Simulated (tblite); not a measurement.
## CH8ClNSi2: geometry relaxation (part 1 of 2)

CH8ClNSi2, computed with GFN2-xTB geometry optimisation, gas phase (tblite 0.8.0).

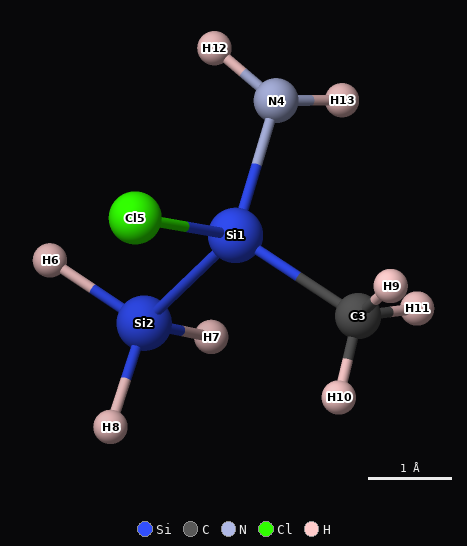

**Figure 1.** The starting structure (ball-and-stick view, seen at a tilt; atoms are numbered from 1 in the order of the input).

**Input**
```
{"job": {"kind": "relax", "xc": "GFN2-xTB", "basis": "xTB"}, "charge": 0, "multiplicity": 1}
Si     0.879239     0.060040     0.078067
Si     1.032694     1.459965     1.789580
C     -0.834624    -0.614424     0.007776
N      1.263142     0.948781    -1.462831
Cl     2.236877    -1.550942     0.332925
H      2.350404     2.020539     1.841169
H      0.114168     2.517669     1.637625
H      0.764354     0.765268     2.990540
H     -0.854459    -1.439995    -0.635510
H     -1.150814    -0.909532     0.938184
H     -1.482446     0.112547    -0.358376
H      2.200790     1.320850    -1.545477
H      0.513103     1.537576    -1.819757
```

The first line tells a small driver script what to run in tblite; the rest is the geometry in Å.

Run on 1 CPU thread, shared host.

Launch command:
```bash
OMP_NUM_THREADS=1 python <driver script> task.json out
```

**Output**
```
step      E/eV     max force
  0    -467.27148    2.968
  1    -467.57903    1.400
  2    -467.68673    0.524
  3    -467.70830    0.374
  4    -467.73508    0.477
  5    -467.75905    0.573
  6    -467.78018    0.489
  7    -467.79538    0.318
  8    -467.80768    0.246
  9    -467.81681    0.276
 10    -467.82561    0.341
 11    -467.83569    0.336
 12    -467.84292    0.253
 13    -467.84738    0.164
 14    -467.85115    0.159
 15    -467.85430    0.196
 16    -467.85716    0.234
 17    -467.85953    0.192
 18    -467.86105    0.124
 19    -467.86222    0.122
 20    -467.86350    0.112
 21    -467.86488    0.168
 22    -467.86612    0.146
 23    -467.86701    0.068
 24    -467.86768    0.063
 25    -467.86843    0.095
 26    -467.86937    0.135
 27    -467.87032    0.120
 28    -467.87120    0.089
 29    -467.87214    0.094
 30    -467.87329    0.129
 31    -467.87447    0.143
 32    -467.87528    0.091
 33    -467.87566    0.052
 34    -467.87587    0.044
 35    -467.87605    0.037
 36    -467.87625    0.039
 37    -467.87644    0.032
 38    -467.87659    0.035
 39    -467.87669    0.030
 40    -467.87678    0.027
 41    -467.87687    0.034
 42    -467.87694    0.024
 43    -467.87700    0.022
 44    -467.87707    0.029
 45    -467.87719    0.031
 46    -467.87735    0.034
 47    -467.87751    0.030
 48    -467.87763    0.023
 49    -467.87770    0.020
 50    -467.87777    0.023
 51    -467.87786    0.033
 52    -467.87796    0.032
 53    -467.87805    0.031
 54    -467.87815    0.032
 55    -467.87829    0.034
 56    -467.87848    0.039
 57    -467.87866    0.040
 58    -467.87877    0.025
 59    -467.87884    0.022
 60    -467.87892    0.033
 61    -467.87906    0.041
 62    -467.87923    0.038
 63    -467.87936    0.024
 64    -467.87943    0.015
 65    -467.87945    0.018
 66    -467.87948    0.023
 67    -467.87953    0.025
 68    -467.87969    0.025
 69    -467.87982    0.031
 70    -467.87997    0.028
 71    -467.88007    0.023
 72    -467.88016    0.024
 73    -467.88023    0.027
 74    -467.88027    0.021
 75    -467.88031    0.015
 76    -467.88037    0.019
 77    -467.88040    0.026
 78    -467.88044    0.023
 79    -467.88046    0.011
 80    -467.88047    0.006
```

**Trajectory as extended XYZ (Å, eV, eV/Å), 28 frames, from step=0 to step=80**
```
13
Properties=species:S:1:pos:R:3:forces:R:3 step=0 energy=-467.27148
Si    0.8792    0.0600    0.0781    2.0180   0.0880  -2.1750
Si    1.0327    1.4600    1.7896    0.7440   0.1480   0.3710
C    -0.8346   -0.6144    0.0078    0.8630   0.0690  -1.0240
N     1.2631    0.9488   -1.4628   -0.6310  -1.1950   1.3510
Cl    2.2369   -1.5509    0.3329   -0.5430   0.6660  -0.2910
H     2.3504    2.0205    1.8412    0.5900   0.3720   0.1740
H     0.1142    2.5177    1.6376   -0.8340   1.0120  -0.0320
H     0.7644    0.7653    2.9905   -0.2130  -0.3710   1.1110
H    -0.8545   -1.4400   -0.6355   -0.2770  -1.2360  -0.9410
H    -1.1508   -0.9095    0.9382   -0.7610  -0.7060   2.1210
H    -1.4824    0.1125   -0.3584   -1.1930   1.1370  -0.6100
H     2.2008    1.3208   -1.5455   -0.4570   0.1290  -0.1330
H     0.5131    1.5376   -1.8198    0.6940  -0.1120   0.0770
13
Properties=species:S:1:pos:R:3:forces:R:3 step=3 energy=-467.70830
Si    0.9460    0.0558    0.0239   -0.2010  -0.0940   0.2920
Si    1.0513    1.4649    1.8040    0.0220   0.1140   0.1910
C    -0.8247   -0.6182   -0.0127   -0.1100  -0.1110  -0.1230
N     1.2548    0.9198   -1.4371    0.1050  -0.3160  -0.1650
Cl    2.2155   -1.5217    0.3143   -0.0160   0.1170  -0.2890
H     2.3829    2.0427    1.8531    0.2040   0.2340   0.2090
H     0.0865    2.5533    1.6392    0.0000   0.0760   0.0960
H     0.7565    0.7539    3.0368   -0.0070   0.0770   0.2630
H    -0.8710   -1.4824   -0.6680   -0.2490  -0.0200  -0.0170
H    -1.1642   -0.9247    0.9817    0.1440   0.0580  -0.2780
H    -1.5169    0.1407   -0.3762    0.0400  -0.1810   0.0080
H     2.1700    1.3192   -1.5519    0.0540   0.0600  -0.1490
H     0.5460    1.5250   -1.8132    0.0140  -0.0140  -0.0380
13
Properties=species:S:1:pos:R:3:forces:R:3 step=6 energy=-467.78018
Si    0.9333    0.0519    0.0468   -0.1460   0.4260  -0.1910
Si    1.0653    1.4864    1.8432    0.1140   0.0800   0.1310
C    -0.8342   -0.6362   -0.0412    0.0690   0.0280  -0.0120
N     1.2667    0.8692   -1.4603   -0.0190  -0.0620   0.1060
Cl    2.2110   -1.4979    0.2586    0.1790  -0.1350  -0.1450
H     2.4200    2.0872    1.8943   -0.3040  -0.0250   0.1620
H     0.0802    2.5764    1.6580    0.1980  -0.1200   0.1410
H     0.7545    0.7678    3.0938    0.0950   0.2640  -0.0830
H    -0.9187   -1.5033   -0.6851   -0.0590  -0.0230  -0.0640
H    -1.1487   -0.9242    0.9566   -0.0590  -0.1020   0.0150
H    -1.5261    0.1235   -0.3842   -0.0660  -0.0090  -0.0910
H     2.1616    1.3209   -1.5759    0.0860  -0.1750   0.0200
H     0.5677    1.5066   -1.8106   -0.0890  -0.1460   0.0110
13
Properties=species:S:1:pos:R:3:forces:R:3 step=9 energy=-467.81681
Si    0.9153    0.0836    0.0494    0.1730  -0.2100   0.0480
Si    1.0817    1.5027    1.8742   -0.0580  -0.1430  -0.1650
C    -0.8377   -0.6439   -0.0585   -0.0710   0.0380   0.0300
N     1.2727    0.8433   -1.4691   -0.0390   0.1610  -0.0020
Cl    2.2238   -1.4921    0.2090   -0.0620   0.1580  -0.0770
H     2.4107    2.1125    1.9383    0.0000   0.0650   0.1320
H     0.0990    2.5778    1.6863    0.0400   0.0600   0.1000
H     0.7648    0.8062    3.1197    0.0540   0.1000   0.0870
H    -0.9491   -1.5136   -0.7003    0.1410   0.0670  -0.0260
H    -1.1461   -0.9354    0.9410   -0.0800  -0.0770   0.0190
H    -1.5381    0.1109   -0.3985   -0.0690   0.0190  -0.0470
H     2.1666    1.2979   -1.5871    0.0600  -0.1860   0.0110
H     0.5687    1.4785   -1.8105   -0.0870  -0.0540  -0.1110
13
Properties=species:S:1:pos:R:3:forces:R:3 step=12 energy=-467.84292
Si    0.9190    0.0842    0.0496   -0.1880  -0.1670   0.0220
Si    1.0879    1.4952    1.8746   -0.0190   0.0080   0.0110
C    -0.8474   -0.6419   -0.0645   -0.0050   0.0050   0.0280
N     1.2685    0.8432   -1.4666   -0.0630  -0.0470   0.0770
Cl    2.2304   -1.4704    0.1607    0.0650  -0.0230  -0.0110
H     2.3960    2.1380    1.9924    0.0830   0.0220   0.0320
H     0.1221    2.5858    1.7239   -0.0580   0.0860   0.0000
H     0.7827    0.8536    3.1488    0.0150  -0.0410   0.0950
H    -0.9462   -1.5089   -0.7158    0.1650   0.0980   0.0060
H    -1.1593   -0.9564    0.9314   -0.0570   0.0360  -0.1010
H    -1.5571    0.1045   -0.4160    0.0470  -0.0330   0.0760
H     2.1820    1.2507   -1.5945   -0.0550  -0.0150  -0.0970
H     0.5536    1.4507   -1.8303    0.0710   0.0710  -0.1390
13
Properties=species:S:1:pos:R:3:forces:R:3 step=15 energy=-467.85430
Si    0.9056    0.0702    0.0532    0.0630   0.1790   0.0510
Si    1.0888    1.4948    1.8790    0.0120   0.0830   0.1180
C    -0.8528   -0.6413   -0.0653   -0.0010  -0.0200  -0.0050
N     1.2587    0.8399   -1.4582   -0.0490   0.0010  -0.0010
Cl    2.2406   -1.4637    0.1385    0.0530  -0.0580   0.0130
H     2.3984    2.1503    2.0187   -0.0420  -0.0680  -0.0310
H     0.1256    2.5985    1.7399    0.0090  -0.0220  -0.0140
H     0.7924    0.8691    3.1716    0.0200  -0.0160  -0.0290
H    -0.9262   -1.4988   -0.7246    0.0610  -0.0400  -0.0740
H    -1.1736   -0.9630    0.9197   -0.0870  -0.0360   0.0460
H    -1.5619    0.1006   -0.4157   -0.0130   0.0520   0.0080
H     2.1788    1.2265   -1.6087   -0.0830  -0.0620  -0.0350
H     0.5579    1.4453   -1.8542    0.0590   0.0060  -0.0460
13
Properties=species:S:1:pos:R:3:forces:R:3 step=18 energy=-467.86105
Si    0.9024    0.0793    0.0641    0.0610   0.0370   0.0620
Si    1.0894    1.5033    1.8944   -0.0170  -0.0020   0.0110
C    -0.8559   -0.6425   -0.0646    0.0310   0.0100   0.0150
N     1.2456    0.8378   -1.4529   -0.0040   0.0070  -0.0500
Cl    2.2524   -1.4644    0.1266   -0.0760   0.0940   0.0280
H     2.3970    2.1502    2.0318    0.0470  -0.0120  -0.0260
H     0.1281    2.6051    1.7485   -0.0130   0.0010  -0.0030
H     0.8012    0.8760    3.1842   -0.0100  -0.0380   0.0230
H    -0.9032   -1.4938   -0.7381   -0.0080   0.0290   0.0020
H    -1.1941   -0.9719    0.9144   -0.0150  -0.0500  -0.0320
H    -1.5647    0.1029   -0.4137    0.0290  -0.0130  -0.0200
H     2.1689    1.2021   -1.6233    0.0420  -0.0610  -0.0160
H     0.5652    1.4443   -1.8775   -0.0680  -0.0020   0.0050
13
Properties=species:S:1:pos:R:3:forces:R:3 step=21 energy=-467.86488
Si    0.9074    0.0931    0.0756   -0.1390  -0.0090  -0.0950
Si    1.0885    1.5091    1.9066    0.0230   0.0000   0.0060
C    -0.8517   -0.6414   -0.0622    0.0230   0.0190   0.0000
N     1.2375    0.8368   -1.4556    0.0040  -0.0230   0.0450
Cl    2.2481   -1.4511    0.1259   -0.0100   0.0450   0.0450
H     2.4026    2.1469    2.0339    0.0250  -0.0030  -0.0080
H     0.1272    2.6085    1.7525   -0.0150   0.0150   0.0180
H     0.8043    0.8733    3.1936   -0.0120  -0.0180   0.0150
H    -0.8916   -1.4868   -0.7454    0.0200   0.0510   0.0190
H    -1.2073   -0.9848    0.9072    0.0480  -0.0080  -0.0480
H    -1.5610    0.1027   -0.4157    0.0460  -0.0150  -0.0010
H     2.1684    1.1791   -1.6345   -0.0110  -0.0300  -0.0440
H     0.5599    1.4429   -1.8880   -0.0030  -0.0220   0.0480
13
Properties=species:S:1:pos:R:3:forces:R:3 step=24 energy=-467.86768
Si    0.8983    0.1036    0.0784    0.0080   0.0150   0.0250
Si    1.0898    1.5136    1.9168    0.0010  -0.0070  -0.0180
C    -0.8477   -0.6392   -0.0615   -0.0480  -0.0120  -0.0360
N     1.2311    0.8341   -1.4550   -0.0020  -0.0050  -0.0060
Cl    2.2437   -1.4345    0.1310    0.0220   0.0070   0.0540
H     2.4102    2.1440    2.0351   -0.0160  -0.0110   0.0020
H     0.1254    2.6129    1.7590    0.0210  -0.0060   0.0430
H     0.8057    0.8695    3.2029    0.0020   0.0160  -0.0290
H    -0.8789   -1.4764   -0.7511    0.0230  -0.0300  -0.0510
H    -1.2124   -0.9966    0.8969    0.0450   0.0040   0.0320
H    -1.5543    0.1023   -0.4177   -0.0390   0.0450  -0.0100
H     2.1660    1.1558   -1.6496   -0.0250  -0.0180  -0.0390
H     0.5556    1.4392   -1.8912    0.0080   0.0010   0.0320
13
Properties=species:S:1:pos:R:3:forces:R:3 step=27 energy=-467.87032
Si    0.8878    0.1146    0.0829    0.0950  -0.0470   0.0560
Si    1.0914    1.5160    1.9223   -0.0220   0.0050  -0.0100
C    -0.8517   -0.6382   -0.0672    0.0240   0.0080  -0.0210
N     1.2242    0.8298   -1.4535   -0.0140  -0.0160  -0.0400
Cl    2.2444   -1.4165    0.1477    0.0120   0.0050   0.0530
H     2.4138    2.1392    2.0374    0.0050   0.0020   0.0040
H     0.1284    2.6164    1.7750    0.0120   0.0170   0.0370
H     0.8078    0.8699    3.2062    0.0030   0.0010  -0.0090
H    -0.8618   -1.4697   -0.7657   -0.0430   0.0050  -0.0220
H    -1.2080   -1.0071    0.8908   -0.0030   0.0190  -0.0310
H    -1.5552    0.1089   -0.4212   -0.0550  -0.0440   0.0180
H     2.1600    1.1286   -1.6727    0.0150  -0.0060  -0.0210
H     0.5513    1.4362   -1.8881   -0.0290   0.0510  -0.0140
13
Properties=species:S:1:pos:R:3:forces:R:3 step=30 energy=-467.87329
Si    0.8899    0.1204    0.0905   -0.0400   0.0120  -0.1220
Si    1.0909    1.5201    1.9263    0.0130   0.0150   0.0110
C    -0.8511   -0.6360   -0.0777    0.0570   0.0180   0.0190
N     1.2163    0.8218   -1.4585   -0.0090   0.0060  -0.0020
Cl    2.2477   -1.3989    0.1791    0.0600  -0.0560   0.0380
H     2.4191    2.1334    2.0367   -0.0070   0.0050   0.0100
H     0.1319    2.6228    1.7965   -0.0090   0.0450   0.0170
H     0.8084    0.8674    3.2059    0.0060  -0.0110   0.0160
H    -0.8549   -1.4634   -0.7837   -0.0470   0.0540   0.0230
H    -1.1996   -1.0130    0.8806   -0.0290  -0.0050  -0.0540
H    -1.5645    0.1089   -0.4216    0.0120  -0.0760   0.0230
H     2.1533    1.1034   -1.6998   -0.0270  -0.0160   0.0060
H     0.5449    1.4414   -1.8805    0.0210   0.0070   0.0140
13
Properties=species:S:1:pos:R:3:forces:R:3 step=33 energy=-467.87566
Si    0.8896    0.1259    0.0887   -0.0100   0.0140  -0.0190
Si    1.0910    1.5253    1.9316   -0.0080  -0.0020  -0.0090
C    -0.8466   -0.6334   -0.0848   -0.0290  -0.0240   0.0170
N     1.2077    0.8156   -1.4647    0.0140   0.0090  -0.0290
Cl    2.2580   -1.3889    0.2062    0.0090  -0.0070   0.0090
H     2.4226    2.1309    2.0413   -0.0060   0.0100   0.0090
H     0.1353    2.6346    1.8189    0.0070   0.0220   0.0050
H     0.8114    0.8666    3.2099    0.0090  -0.0080  -0.0010
H    -0.8523   -1.4521   -0.7987   -0.0090  -0.0040  -0.0050
H    -1.1986   -1.0208    0.8659   -0.0110  -0.0440   0.0250
H    -1.5723    0.1011   -0.4199    0.0220   0.0260  -0.0070
H     2.1453    1.0768   -1.7235   -0.0010  -0.0030   0.0040
H     0.5414    1.4467   -1.8770    0.0130   0.0120   0.0020
13
Properties=species:S:1:pos:R:3:forces:R:3 step=36 energy=-467.87625
Si    0.8870    0.1293    0.0865    0.0060  -0.0280   0.0260
Si    1.0902    1.5269    1.9330   -0.0070   0.0070  -0.0040
C    -0.8487   -0.6354   -0.0839    0.0060  -0.0030  -0.0020
N     1.2058    0.8145   -1.4685   -0.0140  -0.0210   0.0020
Cl    2.2613   -1.3853    0.2122   -0.0210   0.0270   0.0000
H     2.4225    2.1318    2.0453   -0.0110   0.0050   0.0030
H     0.1376    2.6408    1.8261    0.0130   0.0030   0.0030
H     0.8142    0.8663    3.2121    0.0050  -0.0040  -0.0190
H    -0.8506   -1.4487   -0.8039   -0.0160  -0.0140  -0.0030
H    -1.2017   -1.0302    0.8642   -0.0020  -0.0140  -0.0040
H    -1.5709    0.1025   -0.4204    0.0060   0.0050   0.0190
H     2.1440    1.0667   -1.7304    0.0280   0.0110  -0.0080
H     0.5419    1.4491   -1.8783    0.0080   0.0260  -0.0120
```
